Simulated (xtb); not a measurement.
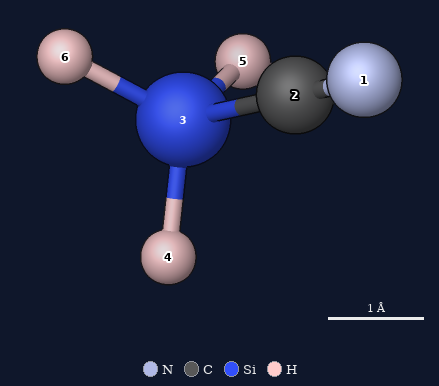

*The structure as given in the input (ball-and-stick view, seen at an oblique angle; atoms are numbered from 1 in the order of the input).*

Bond lengths as drawn: C–N 1.15 Å, C–Si 1.87 Å and H–Si 1.46 Å.

## CH₃NSi: energy and gradient calculation

- system: CH₃NSi, SMILES N#C[SiH3]
- method: GFN-FF (xtb 6.7.1)

The geometry was optimised with GFN2-xTB.

**Input (start.xyz)**
```
6

N      1.090590    -1.877790     1.048150
C      0.572560    -0.988120     0.546170
Si    -0.267270     0.462340    -0.275090
H     -1.404040    -0.087970    -1.010800
H      0.729780     1.066830    -1.155740
H     -0.679510     1.360700     0.801100
```

Run as:
```bash
xtb start.xyz --gfnff --grad --chrg 0 | tee run.log
```

**Log**
```
* xtb version 6.7.1
   ID    Z sym.   atoms
    1    7 N      1
    2    6 C      2
    3   14 Si     3
    4    1 H      4-6

           -------------------------------------------------
          |                Calculation Setup                |
           -------------------------------------------------

          program call               : xtb start.xyz --gfnff --grad --chrg 0
          coordinate file            : start.xyz
          omp threads                :                     1

          ==================== Thresholds ====================
          CN  :   150.00000
          rep :   500.00000
          disp:  2500.00000
          HB1 :   250.00000
          HB2 :   450.00000

          Pauling EN used:
          Z : 1  EN :  2.20
          Z : 6  EN :  2.55
          Z : 7  EN :  3.04
          Z :14  EN :  1.90
          electric field strengths (au): 0.000

           -------------------------------------------------
          |           Force Field Initialization            |
           -------------------------------------------------

          distances ...
          ----------------------------------------
          generating topology and atomic info file ...
          pair mat ...
          computing topology distances matrix with Floyd-Warshall algo ...
          making topology EEQ charges ...
          #fragments for EEQ constrain: 1
          ----------------------------------------
          generating topology and atomic info file ...
          pair mat ...
          computing topology distances matrix with Floyd-Warshall algo ...
          making topology EEQ charges ...
          #fragments for EEQ constrain: 1
          rings ...
          # BATM   6
          # H in HB   3

  atom   neighbors  erfCN metchar sp-hybrid imet pi  qest     coordinates
    1  N       1    0.98   0.00         1    0    1  -0.274    2.060916   -3.548509    1.980716
    2  C       2    1.92   0.00         1    0    1   0.065    1.081982   -1.867276    1.032112
    3  Si      4    3.46   0.03         3    0    0   0.097   -0.505067    0.873696   -0.519845
    4  H       1    0.96   0.01         0    0    0   0.037   -2.653251   -0.166239   -1.910135
    5  H       1    0.96   0.01         0    0    0   0.037    1.379084    2.016017   -2.184032
    6  H       1    0.96   0.01         0    0    0   0.037   -1.284088    2.571350    1.513860

          #atoms :   6
          #bonds :   5
          #angl  :   7
          #tors  :   0
          #nmol  :   1
          #optfrag :   1
           -------------------------------------------------
          |                   G F N - F F                   |
          |          A general generic force-field          |
          |                  Version 1.0.3                  |
           -------------------------------------------------
          Number of HB bonds (bound hydrogen)     36
          Number of HB bonds (unbound hydrogen)   18
          Number of XB bonds                      0

 E+G (total)                   0 d,  0 h,  0 min,  0.000 sec
 distance/D3 list               ...        0 min,  0.000 sec (  0.897%)
 non bonded repulsion           ...        0 min,  0.000 sec ( 17.463%)
 dCN                            ...        0 min,  0.000 sec (  2.995%)
 EEQ energy and q               ...        0 min,  0.000 sec ( 14.360%)
 D3                             ...        0 min,  0.000 sec ( 14.054%)
 EEQ gradient                   ...        0 min,  0.000 sec (  3.627%)
 bonds                          ...        0 min,  0.000 sec (  9.878%)
 bend and torsion               ...        0 min,  0.000 sec (  6.462%)
 bonded ATM                     ...        0 min,  0.000 sec (  3.871%)
 HB/XB (incl list setup)        ...        0 min,  0.000 sec ( 18.181%)

         :::::::::::::::::::::::::::::::::::::::::::::::::::::
         ::                     SUMMARY                     ::
         :::::::::::::::::::::::::::::::::::::::::::::::::::::
         :: total energy              -0.932796818178 Eh    ::
         :: gradient norm              0.072279860405 Eh/a0 ::
         ::.................................................::
         :: bond energy               -0.965682174245 Eh    ::
         :: angle energy               0.016124677295 Eh    ::
         :: torsion energy             0.000000000000 Eh    ::
         :: repulsion energy           0.046177337458 Eh    ::
         :: electrostat energy        -0.027485949094 Eh    ::
         :: dispersion energy         -0.001957575830 Eh    ::
         :: HB energy                  0.000000000000 Eh    ::
         :: XB energy                  0.000000000000 Eh    ::
         :: bonded atm energy          0.000026866239 Eh    ::
         :: external energy            0.000000000000 Eh    ::
         :: add. restraining           0.000000000000 Eh    ::
         :: total charge               0.000000000000 e     ::
         :::::::::::::::::::::::::::::::::::::::::::::::::::::

           -------------------------------------------------
          |                Property Printout                |
           -------------------------------------------------

molecular dipole:
                 x           y           z       tot (Debye)
 q only:       -0.703       1.210      -0.684       3.960

           -------------------------------------------------
          | TOTAL ENERGY               -0.932796818178 Eh   |
          | GRADIENT NORM               0.072279860405 Eh/α |
           -------------------------------------------------
########################################################################
[WARNING] Runtime exception occurred
-1- gfnff_setup: Could not read topology file.
########################################################################

------------------------------------------------------------------------
------------------------------------------------------------------------
 total:
 *  cpu-time:     0 d,  0 h,  0 min,  0.003 sec
 * ratio c/w:     0.999 speedup
 SCF:
 *  cpu-time:     0 d,  0 h,  0 min,  0.000 sec
 * ratio c/w:     0.994 speedup
```

**Standard error**
```
normal termination of xtb
```

**Summary**

```json
{"quantity": "outcome", "value": "converged"}
{"quantity": "total energy", "value": "−0.932797 hartree"}
{"quantity": "dispersion energy", "value": "−0.001958 hartree"}
{"quantity": "largest force", "value": "2.660 eV/Å"}
{"quantity": "dipole moment", "value": "3.96 D"}
{"quantity": "hardware", "value": "1 thread of Intel Xeon (Sapphire Rapids), 192 GiB of memory available, shared host"}
{"quantity": "peak memory", "value": "0.069 GiB"}
```
